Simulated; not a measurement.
# The perfect (9,0) GaN nanotube, part 4 of 4

Aim: is the (9,0) GaN nanotube a metal or a semiconductor?

DFT PBE, plane waves, PAW; relaxation of a wire's period (the session's first sound run).

So far, band gap (eV): step 3 (bands of the perfect wire) 1.95; step 4 (relaxing the atoms, period over the relaxed period 0.96, k-mesh …) 2.02; step 5 (relaxing the atoms, period over the relaxed period 0.98, k-mesh …) 2.03.

## 6. Strain along the wire, period over the relaxed period 1.02, k-mesh 1×1×11

Level of this step: DFT PBE, plane waves, PAW; relaxation at a fixed period.

The period is set to 1.02 times the relaxed one and the atoms relax within it: strain changes bond lengths and angles, which shifts the bands against each other. Against the first PBE run of this kind, the mesh along the wire has 11 points against 15.

The cell differs from the one that the last finished run ended in (c 5.425 → 5.647 Å).

input.yaml

```yaml
crystal:
  lattice:
    - [15.98, 0.0, 0.0]
    - [0.0, 15.84, 0.0]
    - [0.0, 0.0, 5.6465748189]
  atoms:
    - { symbol: Ga, position: [0.229476307, 0.599273439, 0.9992918] }
    - { symbol: Ga, position: [0.229476307, 0.400726561, 0.9992918] }
    - { symbol: Ga, position: [0.356101533, 0.751293851, 0.999286458] }
    - { symbol: Ga, position: [0.356101533, 0.248706149, 0.999286458] }
    - { symbol: Ga, position: [0.549955031, 0.785734202, 0.999282508] }
    - { symbol: Ga, position: [0.549955031, 0.214265798, 0.999282508] }
    - { symbol: Ga, position: [0.720464955, 0.686540563, 0.999288448] }
    - { symbol: Ga, position: [0.720464955, 0.313459437, 0.999288448] }
    - { symbol: Ga, position: [0.787904972, 0.5, 0.999290017] }
    - { symbol: "N", position: [0.222250699, 0.601932377, 0.334050838] }
    - { symbol: "N", position: [0.222250699, 0.398067623, 0.334050838] }
    - { symbol: "N", position: [0.352259638, 0.758017988, 0.334043546] }
    - { symbol: "N", position: [0.352259638, 0.241982012, 0.334043546] }
    - { symbol: "N", position: [0.551285551, 0.793362458, 0.334036635] }
    - { symbol: "N", position: [0.551285551, 0.206637542, 0.334036635] }
    - { symbol: "N", position: [0.726356436, 0.691532715, 0.334045967] }
    - { symbol: "N", position: [0.726356436, 0.308467285, 0.334045967] }
    - { symbol: "N", position: [0.795601603, 0.5, 0.334057579] }
    - { symbol: Ga, position: [0.21207163, 0.5, 0.499290017] }
    - { symbol: Ga, position: [0.279511647, 0.686540563, 0.499288448] }
    - { symbol: Ga, position: [0.279511647, 0.313459437, 0.499288448] }
    - { symbol: Ga, position: [0.450021572, 0.785734202, 0.499282508] }
    - { symbol: Ga, position: [0.450021572, 0.214265798, 0.499282508] }
    - { symbol: Ga, position: [0.643875069, 0.751293851, 0.499286458] }
    - { symbol: Ga, position: [0.643875069, 0.248706149, 0.499286458] }
    - { symbol: Ga, position: [0.770500296, 0.599273439, 0.4992918] }
    - { symbol: Ga, position: [0.770500296, 0.400726561, 0.4992918] }
    - { symbol: "N", position: [0.204375, 0.5, 0.834057579] }
    - { symbol: "N", position: [0.273620166, 0.691532715, 0.834045967] }
    - { symbol: "N", position: [0.273620166, 0.308467285, 0.834045967] }
    - { symbol: "N", position: [0.448691051, 0.793362458, 0.834036635] }
    - { symbol: "N", position: [0.448691051, 0.206637542, 0.834036635] }
    - { symbol: "N", position: [0.647716964, 0.758017988, 0.834043546] }
    - { symbol: "N", position: [0.647716964, 0.241982012, 0.834043546] }
    - { symbol: "N", position: [0.777725903, 0.601932377, 0.834050838] }
    - { symbol: "N", position: [0.777725903, 0.398067623, 0.834050838] }
kpoints:
  mp_grid: { grid: [1, 1, 11] }
  band_path: { path: ["Γ", Z], npoints: 90 }
scf:
  occupations: { method: fermi_dirac, width: 0.05 }
hamiltonian:
  xc: pbe
relax:
  max_steps: 40
  f_tol: 0.02
output:
  stress: true
```

Command:

```
> dft run input.yaml --threads 4 --pin off --max-ram 16384MiB --backend cpu --events-out ev --progress --plain --runs-dir out
```

Numbers of over 12 decimals in the logs are rounded to 6 here.

The log of the run:

```text
[...]
Crystal: 36 atoms, lattice volume = 1429.279 Å³
Basis set: ecut = 420 eV, 27947 PW (Γ), exchange–correlation on 216×216×80 points (8 copies of the dense FFT grid, shifted against one another)
Bands: 198, of which v1, the nominal top of the filled ones, is band 162 counted from 1 (161 counted from 0)
Symmetry: 4 space group operations
[...]
- { symbol: Ga, position: [0.642743, 0.250752, 0.501183] }
    - { symbol: Ga, position: [0.768411, 0.598482, 0.501188] }
    - { symbol: Ga, position: [0.768411, 0.401518, 0.501188] }
[...]
- { symbol: N, position: [0.646366, 0.755596, 0.832148] }
    - { symbol: N, position: [0.646366, 0.244404, 0.832148] }
    - { symbol: N, position: [0.775237, 0.600997, 0.832154] }
    - { symbol: N, position: [0.775237, 0.399003, 0.832154] }
[key lines of the parts left out:]
SCF converged after 3 iterations
Free energy (F): -75007.794570 eV
Fermi energy:    -0.172427 eV
P = ⅓ Tr σ = -0.7857 GPa (-7.857 kbar)
```

It took 18 min on 4 threads of Arm Neoverse V1, shared host; peak memory 10 GiB.

Relaxation path:

```
step  energy less that of the first step (eV)  largest force component (eV/Å)
   1                                   0.0000                          0.2656
   2                                  -0.0587                          0.1819
   3                                  -0.0843                          0.0089
   4                                  -0.0843                          0.0089
```

The run keeps the 4 symmetry operations that it works with, so distortions that break them were not tested.

The atoms that moved most (Å):

```csv
atom,dx,dy,dz,length
N32,0.008,0.044,-0.011,0.046
N31,0.008,-0.044,-0.011,0.046
N15,-0.008,0.044,-0.011,0.046
N14,-0.008,-0.044,-0.011,0.046
N13,0.022,0.038,-0.011,0.045
N12,0.022,-0.038,-0.011,0.045
N34,-0.022,0.038,-0.011,0.045
N33,-0.022,-0.038,-0.011,0.045
```

The relaxed structure:

```xyz
36
Lattice="15.9800 0.0000 0.0000 0.0000 15.8400 0.0000 0.0000 0.0000 5.6466" Properties=species:S:1:pos:R:3
Ga    3.7004    9.4800    5.6533
Ga    3.7004    6.3600    5.6533
Ga    5.7086   11.8681    5.6533
Ga    5.7086    3.9719    5.6533
Ga    8.7819   12.4089    5.6532
Ga    8.7819    3.4311    5.6532
Ga   11.4856   10.8510    5.6533
Ga   11.4856    4.9890    5.6533
Ga   12.5552    7.9200    5.6533
N     3.5913    9.5198    1.8755
N     3.5913    6.3202    1.8755
N     5.6507   11.9686    1.8755
N     5.6507    3.8714    1.8755
N     8.8020   12.5229    1.8755
N     8.8020    3.3171    1.8755
N    11.5744   10.9257    1.8755
N    11.5744    4.9143    1.8755
N    12.6716    7.9200    1.8756
Ga    3.4245    7.9200    2.8300
Ga    4.4940   10.8510    2.8300
Ga    4.4940    4.9890    2.8300
Ga    7.1977   12.4089    2.8299
Ga    7.1977    3.4311    2.8299
Ga   10.2710   11.8681    2.8300
Ga   10.2710    3.9719    2.8300
Ga   12.2792    9.4800    2.8300
Ga   12.2792    6.3600    2.8300
N     3.3080    7.9200    4.6989
N     4.4052   10.9257    4.6988
N     4.4052    4.9143    4.6988
N     7.1776   12.5229    4.6987
N     7.1776    3.3171    4.6987
N    10.3289   11.9686    4.6988
N    10.3289    3.8714    4.6988
N    12.3883    9.5198    4.6988
N    12.3883    6.3202    4.6988
```

The gap is 1.85 eV, against 1.95 eV under PBE at the relaxed period.

## 7. Strain along the wire, period over the relaxed period 1.04, k-mesh 1×1×11

The period is set to 1.04 times the relaxed one and the atoms relax within it: strain changes bond lengths and angles, which shifts the bands against each other. Against the first PBE run of this kind, the mesh along the wire has 11 points against 15.

The cell differs from the one that the last finished run ended in (c 5.647 → 5.757 Å).

input.yaml: that of step 6 with these lines changed.

```diff
@@ -4,3 +4,3 @@
     - [0.0, 15.84, 0.0]
-    - [0.0, 0.0, 5.6465748189]
+    - [0.0, 0.0, 5.7572919722]
   atoms:
```

The log of the run:

```text
[...]
Crystal: 36 atoms, lattice volume = 1457.304 Å³
Basis set: ecut = 420 eV, 28507 PW (Γ), exchange–correlation on 216×216×80 points (8 copies of the dense FFT grid, shifted against one another)
Bands: 198, of which v1, the nominal top of the filled ones, is band 162 counted from 1 (161 counted from 0)
Symmetry: 4 space group operations
[...]
- { symbol: Ga, position: [0.641770, 0.252451, 0.502776] }
    - { symbol: Ga, position: [0.766585, 0.597810, 0.502778] }
    - { symbol: Ga, position: [0.766585, 0.402190, 0.502778] }
[...]
- { symbol: N, position: [0.645125, 0.753428, 0.830556] }
    - { symbol: N, position: [0.645125, 0.246572, 0.830556] }
    - { symbol: N, position: [0.772911, 0.600141, 0.830563] }
    - { symbol: N, position: [0.772911, 0.399859, 0.830563] }
[key lines of the parts left out:]
SCF converged after 6 iterations
Free energy (F): -75007.176112 eV
Fermi energy:    -0.296634 eV
P = ⅓ Tr σ = -1.5746 GPa (-15.746 kbar)
```

It took 19 min on 4 threads; peak memory 10 GiB; 76 min of CPU time.

Relaxation path:

```
step  energy less that of the first step (eV)  largest force component (eV/Å)
   1                                   0.0000                          0.4342
   2                                  -0.2003                          0.3042
   3                                  -0.2793                          0.0220
   4                                  -0.2802                          0.0037
```

Forces are held to the 4 operations that the run works with; a distortion that breaks them can't arise in this run.

The atoms that moved most (Å):

| atom | dx | dy | dz | length |
| --- | --- | --- | --- | --- |
| N31 | 0.014 | -0.083 | -0.020 | 0.087 |
| N32 | 0.014 | 0.083 | -0.020 | 0.087 |
| N14 | -0.014 | -0.083 | -0.020 | 0.087 |
| N15 | -0.014 | 0.083 | -0.020 | 0.087 |
| N12 | 0.041 | -0.073 | -0.020 | 0.086 |
| N13 | 0.041 | 0.073 | -0.020 | 0.086 |
| N33 | -0.041 | -0.073 | -0.020 | 0.086 |
| N34 | -0.041 | 0.073 | -0.020 | 0.086 |

The relaxed structure:

```xyz
36
Lattice="15.9800 0.0000 0.0000 0.0000 15.8400 0.0000 0.0000 0.0000 5.7573" Properties=species:S:1:pos:R:3
Ga    3.7296    9.4693    5.7733
Ga    3.7296    6.3707    5.7733
Ga    5.7241   11.8412    5.7733
Ga    5.7241    3.9988    5.7733
Ga    8.7765   12.3783    5.7732
Ga    8.7765    3.4617    5.7732
Ga   11.4618   10.8311    5.7733
Ga   11.4618    5.0089    5.7733
Ga   12.5241    7.9200    5.7733
N     3.6285    9.5062    1.9031
N     3.6285    6.3338    1.9031
N     5.6705   11.9343    1.9031
N     5.6705    3.9057    1.9031
N     8.7951   12.4838    1.9031
N     8.7951    3.3562    1.9031
N    11.5441   10.9003    1.9031
N    11.5441    4.9397    1.9031
N    12.6319    7.9200    1.9032
Ga    3.4555    7.9200    2.8947
Ga    4.5178   10.8311    2.8946
Ga    4.5178    5.0089    2.8946
Ga    7.2031   12.3783    2.8946
Ga    7.2031    3.4617    2.8946
Ga   10.2555   11.8412    2.8946
Ga   10.2555    3.9988    2.8946
Ga   12.2500    9.4693    2.8946
Ga   12.2500    6.3707    2.8946
N     3.3477    7.9200    4.7818
N     4.4355   10.9003    4.7818
N     4.4355    4.9397    4.7818
N     7.1845   12.4838    4.7817
N     7.1845    3.3562    4.7817
N    10.3091   11.9343    4.7818
N    10.3091    3.9057    4.7818
N    12.3511    9.5062    4.7818
N    12.3511    6.3338    4.7818
```

Electronic bands along the path, in eV, zero at the Fermi level; v1 is the highest filled band, c1 the lowest empty one:

| point | v4 | v3 | v2 | v1 | c1 | c2 | c3 | c4 |
| --- | --- | --- | --- | --- | --- | --- | --- | --- |
| Γ | -0.98 | -0.98 | -0.90 | -0.90 | 0.81 | 1.50 | 1.51 | 2.43 |
| Z | -1.18 | -1.18 | -1.18 | -1.18 | 2.90 | 2.90 | 3.38 | 3.38 |

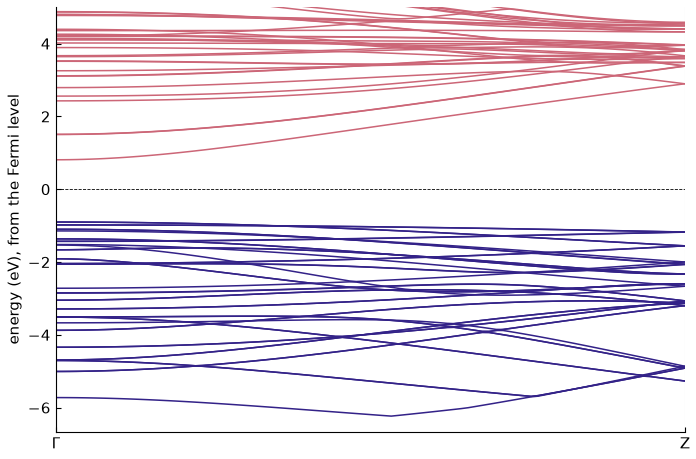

Electronic bands along the path; lines of filled and empty bands in two colours.

The gap is 1.71 eV, against 1.95 eV under PBE at the relaxed period.

## 8. Strain along the wire, period over the relaxed period 1.06, k-mesh 1×1×11

The period is set to 1.06 times the relaxed one and the atoms relax within it: strain changes bond lengths and angles, which shifts the bands against each other. Against the first PBE run of this kind, the mesh along the wire has 11 points against 15.

The cell differs from the one that the last finished run ended in (c 5.757 → 5.868 Å).

input.yaml: that of step 7 with these lines changed.

```diff
@@ -4,3 +4,3 @@
     - [0.0, 15.84, 0.0]
-    - [0.0, 0.0, 5.7572919722]
+    - [0.0, 0.0, 5.8680091255]
   atoms:
```

The log of the run:

```text
[...]
Crystal: 36 atoms, lattice volume = 1485.329 Å³
Basis set: ecut = 420 eV, 29063 PW (Γ), exchange–correlation on 216×216×80 points (8 copies of the dense FFT grid, shifted against one another)
Bands: 198, of which v1, the nominal top of the filled ones, is band 162 counted from 1 (161 counted from 0)
Symmetry: 4 space group operations
[...]
- { symbol: Ga, position: [0.640859, 0.254042, 0.504051] }
    - { symbol: Ga, position: [0.764868, 0.597183, 0.504055] }
    - { symbol: Ga, position: [0.764868, 0.402817, 0.504055] }
[...]
- { symbol: N, position: [0.644045, 0.751540, 0.829281] }
    - { symbol: N, position: [0.644045, 0.248460, 0.829281] }
    - { symbol: N, position: [0.770875, 0.599395, 0.829285] }
    - { symbol: N, position: [0.770875, 0.400605, 0.829285] }
[key lines of the parts left out:]
SCF converged after 7 iterations
Free energy (F): -75006.152055 eV
Fermi energy:    -0.432500 eV
P = ⅓ Tr σ = -2.3295 GPa (-23.295 kbar)
```

Elapsed: 20 min, on 4 threads; peak memory 10 GiB; 79 min of CPU time.

The gap is 1.54 eV, against 1.95 eV under PBE at the relaxed period.

## 9. Comparing the runs

Times are for 4 threads of Arm Neoverse V1, shared host. The runs compared:

```csv
no.,period over the relaxed period,k-mesh,free energy less the lowest (eV),pressure (GPa),band gap (eV),time,memory (GiB)
1,0.96,1×1×12,0.5933,1.491,2.024,19 min,14
2,0.98,1×1×12,0,0.7984,2.031,19 min,14
3,1.02,1×1×11,0.004951,-0.7857,1.849,18 min,10
4,1.04,1×1×11,0.6234,-1.575,1.710,19 min,10
5,1.06,1×1×11,1.647,-2.330,1.545,20 min,10
```

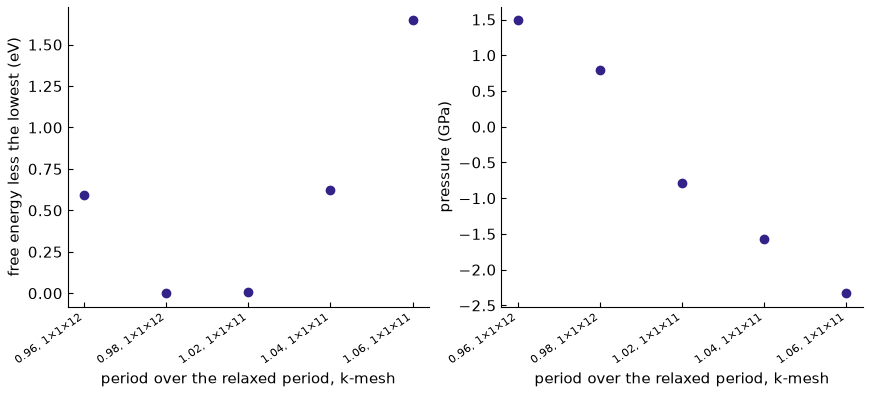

The series as plots.

## 10. What came out

| Quantity | Value |
| --- | --- |
| cell length, PBE | 5.536 Å |
| gap, PBE | 1.95 eV |
| gap, period scaled by 0.96 | 2.02 eV |
| gap, period scaled by 0.98 | 2.03 eV |
| gap, period scaled by 1.02 | 1.85 eV |
| gap, period scaled by 1.04 | 1.71 eV |
| gap, period scaled by 1.06 | 1.54 eV |

In words: Under PBE the cell's length is 5.54 Å, and a gap of 1.95 eV makes it a semiconductor. Strain matters: under PBE the gap goes from 1.95 eV to 2.02 eV at 0.96 times the period, 2.03 eV at 0.98 times the period, 1.85 eV at 1.02 times the period, 1.71 eV at 1.04 times the period and 1.54 eV at 1.06 times the period.

[Logs are printed without paths, hosts, clocks, repeated set-up lines and the standing remarks that a program may print on its own settings, such as how far it seeks lower states.]

[Hosts, paths, dates, database ids (printed as entryN), source tags and the programs' standing remarks are cut or masked in the printed files.]
